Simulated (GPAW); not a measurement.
GeCl$_{2}$: solvation calculation (part 1 of 2)

The run: solvation calculation of GeCl$_{2}$, SMILES [Cl][Ge][Cl]. Method and program: LDA (PW92)/sz(dzp), scalar-relativistic datasets, continuum, electrostatics alone, water's cavity solvent DMSO (GPAW 26.7.0).

The geometry comes from this level: GFN2-xTB. Figures and captions count atoms from 1; the log counts them from 0 in places.

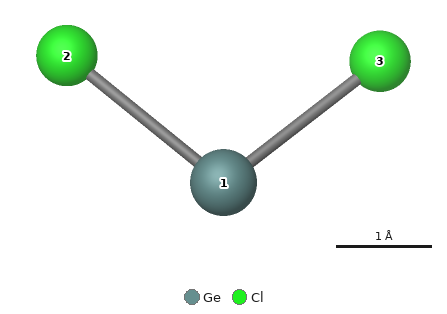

The input geometry (ball-and-stick view, seen at a tilt; atoms are numbered from 1 in the order of the input). Sticks mark near contacts.

Input file (run.py)
```python
import numpy as np
from ase.io import read
from ase.units import Debye, kcal, mol
from gpaw import GPAW
from gpaw.solvation import EffectivePotentialCavity, GradientSurface, LinearDielectric, Power12Potential, SolvationGPAW
from gpaw.utilities.adjust_cell import adjust_cell

# Atomic positions
molecule = read('gs.xyz')
adjust_cell(molecule, 6.0, h=0.2)

# Calculator
calc = GPAW(mode='lcao',
            xc='LDA',
            basis='sz(dzp)',
            maxiter=60,
            legacy_gpaw=True,
            h=0.2,
            txt='-')
molecule.calc = calc
e_gas = molecule.get_potential_energy()
mu_gas = np.linalg.norm(molecule.get_dipole_moment()) / Debye

# Dielectric constant of DMSO; cavity of the water model, electrostatics alone
solvent = dict(cavity=EffectivePotentialCavity(effective_potential=Power12Potential(atomic_radii={'H': 1.09}, u0=0.18),
                                               temperature=298.15, surface_calculator=GradientSurface()),
               dielectric=LinearDielectric(epsinf=46.7),
               interactions=[])
calc = SolvationGPAW(mode='lcao',
                     basis='sz(dzp)',
                     maxiter=60,
                     h=0.2,
                     xc='LDA',
                     txt='-',
                     **solvent)
molecule.calc = calc
e_sol = molecule.get_potential_energy()
mu_sol = np.linalg.norm(molecule.get_dipole_moment()) / Debye
dg = (e_sol - e_gas) / (kcal / mol)
print(f'Electrostatic solvation energy{dg:.2f} kcal/mol')
print(f'Dipole {mu_gas:.3f} D in gas, {mu_sol:.3f} D in solution')
```

File gs.xyz
```
3

Ge     0.004890    -0.007110    -0.931180
Cl     1.647840    -0.018820     0.474730
Cl    -1.652730     0.025930     0.456450
```

Machine: 1 thread of Arm Neoverse V2, 24 GiB of memory available, shared host.

Launch command:
```bash
python3 run.py
```

Log
```
___ ___ ___ _ _ _
 |   |   |_  | | | |
 | | | | | . | | | |
 |__ |  _|___|_____|  26.7.0
 |___|_|

units:  Angstrom and eV
cores:  1
OpenMP: False

Versions:
  Python: 3.12.14
  ASE:    3.29.0
  Numpy:  2.5.5
  Scipy:  1.18.1
  Libxc:  7.0.0

        _gpaw.cpython-312-aarch64-linux-gnu.so

Input parameters:
  basis: sz(dzp)
  h: 0.2
  maxiter: 60
  mode: lcao

System changes: positions, numbers, cell, pbc, initial_charges, initial_magmoms

Initialize ...

species:
  Ge:
    name:    Germanium
    Z:       32.0
    valence: 4
    core:    28
    charge:  0.0  # [|e|]
    file:    Ge.LDA.gz
    compensation charges:
      type: gauss
      rc: 0.32  # [Å]
      lmax: 2
    cutoffs:
      filter: 1.77  # [Å]
      core: 3.42  # [Å]
    projectors
    | kind |    occ | energy [eV] | rcut [Å] |
    |------|--------|-------------|----------|
    |   4s |  2.000 |     -11.940 |    1.005 |
    |   4p |  2.000 |      -4.047 |    1.005 |
    |    s |        |      15.272 |    1.005 |
    |    p |        |      23.164 |    1.005 |
    |    d |        |       0.000 |    1.005 |

    LCAO basis set for Ge:
      Name: sz(dzp)
      File: Ge.dzp.basis.gz
      Number of radial functions: 2
      Number of spherical harmonics: 4
        l=0, rc=6.6406 Bohr: 4s-sz confined orbital
        l=1, rc=8.9688 Bohr: 4p-sz confined orbital
      Number of RI-basis functions 0

  Cl:
    name:    Chlorine
    Z:       17.0
    valence: 7
    core:    10
    charge:  0.0  # [|e|]
    file:    Cl.LDA.gz
    compensation charges:
      type: gauss
      rc: 0.25  # [Å]
      lmax: 2
    cutoffs:
      filter: 1.40  # [Å]
      core: 1.49  # [Å]
    projectors
    | kind |    occ | energy [eV] | rcut [Å] |
    |------|--------|-------------|----------|
    |   3s |  2.000 |     -20.688 |    0.794 |
    |   3p |  5.000 |      -8.701 |    0.794 |
    |    s |        |       6.523 |    0.794 |
    |    p |        |      18.511 |    0.794 |
    |    d |        |       0.000 |    0.794 |

    LCAO basis set for Cl:
      Name: sz(dzp)
      File: Cl.dzp.basis.gz
      Number of radial functions: 2
      Number of spherical harmonics: 4
        l=0, rc=5.1719 Bohr: 3s-sz confined orbital
        l=1, rc=6.2656 Bohr: 3p-sz confined orbital
      Number of RI-basis functions 0

Reference energy: -82056.076981  # eV

Spin-paired calculation

Convergence criteria:
 Maximum [total energy] change in last 3 cyles: 0.0005 eV / valence electron
 Maximum integral of absolute [dens]ity change: 0.0001 electrons / valence electron
 Maximum integral of absolute [eigenst]ate change: 4e-08 eV^2 / valence electron
 Maximum number of scf [iter]ations: 60
 (Square brackets indicate name in SCF output, whereas a 'c' in
 the SCF output indicates the quantity has converged.)

Symmetries present (total): 1

  ( 1  0  0)
  ( 0  1  0)
  ( 0  0  1)

1 k-point (Gamma)
1 k-point in the irreducible part of the Brillouin zone
       k-points in crystal coordinates                weights
   0:     0.00000000    0.00000000    0.00000000          1/1

Wave functions: LCAO
  Diagonalizer: Serial LAPACK
  Atomic Correction: dense with blas
  Data-type: float

Occupation numbers: # Zero width

Eigensolver
   LCAO using direct dense diagonalizer

Densities:
  Coarse grid: 80*64*68 grid
  Fine grid: 160*128*136 grid
  Total Charge: 0.000000

Density mixing:
  Method: separate
  Backend: msr1
  Linear mixing parameter: 0.05
  old densities: 10
  Width of damping distribution: 1.1
  Damping of long wavelength oscillations: 1  # (no daming)

Hamiltonian:
  XC and Coulomb potentials evaluated on a 160*128*136 grid
  Using the LDA Exchange-Correlation functional
  Interpolation: tri-quintic (5. degree polynomial)
  Poisson solver: FastPoissonSolver using
    Stencil: 6*3+1=19 point O(h^6) finite-difference Laplacian
    FFT axes: []
    FST axes: [np.int64(1), np.int64(2), np.int64(0)]

Memory estimate:
  Process memory now: 397.95 MiB
  Calculator: 170.18 MiB
    Density: 123.19 MiB
      Arrays: 67.48 MiB
      Localized functions: 4.83 MiB
      Mixer: 50.88 MiB
    Hamiltonian: 44.49 MiB
      Arrays: 44.14 MiB
      XC: 0.00 MiB
      Poisson: 0.00 MiB
      vbar: 0.35 MiB
    Wavefunctions: 2.50 MiB
      C [qnM]: 0.00 MiB
      S, T [2 x qmm]: 0.00 MiB
      P [aqMi]: 0.00 MiB
      BasisFunctions: 2.49 MiB
      Eigensolver: 0.00 MiB

Total number of cores used: 1

Number of atoms: 3
Number of atomic orbitals: 12
Number of bands in calculation: 12
Number of valence electrons: 18
Bands to converge: occupied

... initialized

Initializing position-dependent things.

Density initialized from atomic densities
         .--------------------------------------.
        /|                                      |
       / |                                      |
      /  |                                      |
     /   |                                      |
    /    |                                      |
   /     |                                      |
  /      |                                      |
 *       |                                      |
 |       |                                      |
 |       |                                      |
 |       |                                      |
 |       |          Cl       Cl                 |
 |       |               Ge                     |
 |       |                                      |
 |       |                                      |
 |       |                                      |
 |       .--------------------------------------.
 |      /                                      /
 |     /                                      /
 |    /                                      /
 |   /                                      /
 |  /                                      /
 | /                                      /
 |/                                      /
 *--------------------------------------*

Atomic positions and initial magnetic moments

Positions:
   0 Ge     8.007335    6.389335    6.097045    ( 0.0000,  0.0000,  0.0000)
   1 Cl     9.650285    6.377625    7.502955    ( 0.0000,  0.0000,  0.0000)
   2 Cl     6.349715    6.422375    7.484675    ( 0.0000,  0.0000,  0.0000)

Unit cell:
           periodic     x           y           z      points  spacing
  1. axis:    no    16.000000    0.000000    0.000000    80     0.2000
  2. axis:    no     0.000000   12.800000    0.000000    64     0.2000
  3. axis:    no     0.000000    0.000000   13.600000    68     0.2000

  Lengths:  16.000000  12.800000  13.600000
  Angles:   90.000000  90.000000  90.000000

Effective grid spacing dv^(1/3) = 0.2000

iter:   1 00:00:01    -8.652548        c
iter:   2 00:00:02    -8.461043        c -1.00
iter:   3 00:00:02    -7.578642        c -1.03
iter:   4 00:00:03    -7.547211        c -1.68
iter:   5 00:00:03    -7.544540        c -2.19
iter:   6 00:00:03    -7.544107c       c -2.55
iter:   7 00:00:04    -7.544051c       c -3.09
iter:   8 00:00:04    -7.544048c       c -3.78
iter:   9 00:00:04    -7.544048c       c -5.00c

Converged after 9 iterations.

Dipole moment: (0.001517, -0.002527, -0.330446) |e|*Ang

Energy contributions relative to reference atoms: (reference = -82056.076981)

Kinetic:        +38.013802
Potential:      -33.601575
External:        +0.000000
XC:             -12.114435
Entropy (-ST):   +0.000000
Local:           +0.158160
SIC:             +0.000000
--------------------------
Free energy:     -7.544048
Extrapolated:    -7.544048

 Band  Eigenvalues  Occupancy
    0    -21.12397    2.00000
    1    -20.14634    2.00000
    2    -13.38861    2.00000
    3     -9.44641    2.00000
    4     -8.61444    2.00000
    5     -8.58193    2.00000
    6     -7.65578    2.00000
    7     -7.18735    2.00000
    8     -6.80051    2.00000
    9     -3.93801    0.00000
   10     -0.78884    0.00000
   11     -0.76159    0.00000

Fermi level: -5.36926

Gap: 2.862 eV
Transition (v -> c):
  (s=0, k=0, n=8, [0.00, 0.00, 0.00]) -> (s=0, k=0, n=9, [0.00, 0.00, 0.00])
No difference between direct/indirect transitions

  ___ ___ ___ _ _ _
 |   |   |_  | | | |
 | | | | | . | | | |
 |__ |  _|___|_____|  26.7.0
 |___|_|

units:  Angstrom and eV
cores:  1
OpenMP: False

Versions:
  Python: 3.12.14
  ASE:    3.29.0
  Numpy:  2.5.5
  Scipy:  1.18.1
  Libxc:  7.0.0

        _gpaw.cpython-312-aarch64-linux-gnu.so

Input parameters:
  basis: sz(dzp)
  h: 0.2
  maxiter: 60
  mode: lcao

Implicit solvation parameters:
Cavity:  EffectivePotentialCavity
  Surface Calculator: GradientSurface with 3 nn
  Volume Calculator: None
  EffectivePotentialCavity
    Potential: Power12Potential
      u0: 0.18eV
      pbc_cutoff: 1e-06
      tiny: 1e-10
    temperature: 298.15K
Dielectric:
  Type: LinearDielectric
  Solvent dielectric constant: 46.7

Timing:                              incl.     excl.
```

Run time: the GPAW run behind this (3 atoms in its input) took 46 s of wall time on one thread of Arm Neoverse V2. The machine was shared with other jobs.
